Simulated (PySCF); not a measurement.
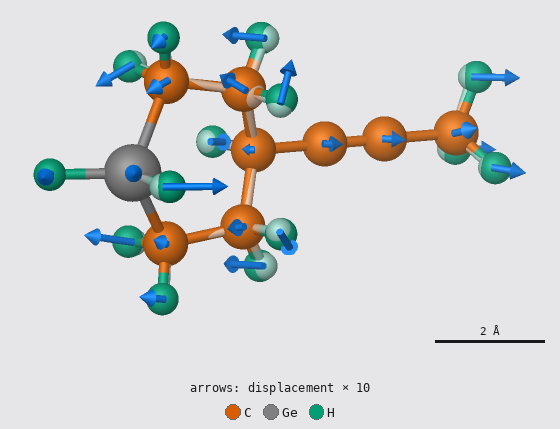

A relaxation of C8H14Ge. The starting structure is drawn faded, the final one solid; blue arrows show the displacements, magnified 10 times. The two geometries are superimposed by the best rigid fit.

A ball-and-stick model, seen at a tilt.

The start comes from GFN2-xTB. Its atoms were then displaced at random by about 0.01 Å.

All numbers below come from PBE0-D3(BJ)/def2-SVP geometry optimisation, gas phase in PySCF 2.14.0, density-fitted response routines. 

**Atoms of which element are displaced furthest, and by how much?**

Hydrogen: up to 0.12 Å, against 0.08 Å for carbon.

**Describe the change and its energy.**

An H atom moves most after the best rigid fit: 0.12 Å. Largest moves by element: H 0.12 Å, C 0.08 Å, Ge 0.05 Å. Near-neighbour distances that change, for instance: C–C 1.402 → 1.463 Å, C–H 1.058 → 1.105 Å, C–H 1.130 → 1.102 Å, Ge–H 1.518 → 1.545 Å. Among the angles between lasting bonds that change: C–C–H 107.5° → 111.3°, C–C–H 111.2° → 107.5°, H–C–H 111.2° → 107.6°. Over 7 geometry steps the energy falls by 0.256 eV.

Timing: the PBE0-D3(BJ)/def2-SVP geometry optimisation behind this (23 atoms in its input) took 4.2 min (wall time) on one thread of Arm Neoverse V2, with a peak memory of 1.1 GiB. The host was shared with other jobs, which can slow a run.
